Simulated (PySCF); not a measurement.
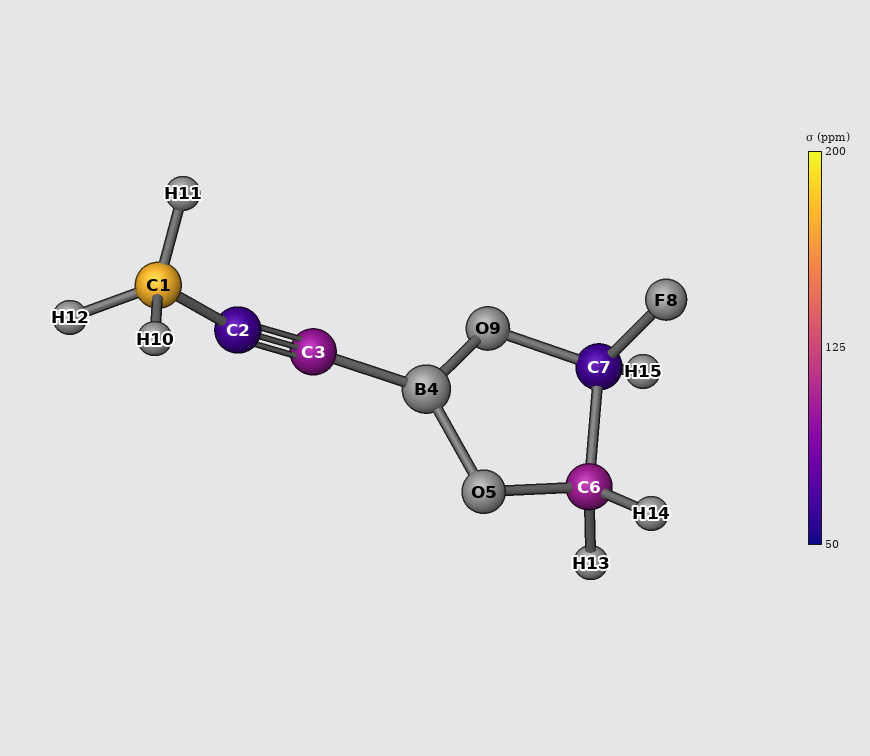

Atoms are coloured by their isotropic NMR shieldings (C only, the others grey). Geometry: a frame of a GFN2-xTB molecular-dynamics simulation, not a minimum. Properties computed with GIAO PBE0/pcSseg-1 NMR shielding, non-relativistic, gas phase (PySCF 2.14.0).

List the isotropic NMR shieldings of the C atoms.

| atom | σ (ppm) |
| --- | --- |
| C1 | 177.0 |
| C2 | 67.0 |
| C3 | 100.5 |
| C6 | 104.2 |
| C7 | 66.9 |

Cost: the PBE0/pcSseg-1 NMR shielding run behind this (15 atoms in its input) took 65 s on one thread (processor not recorded).
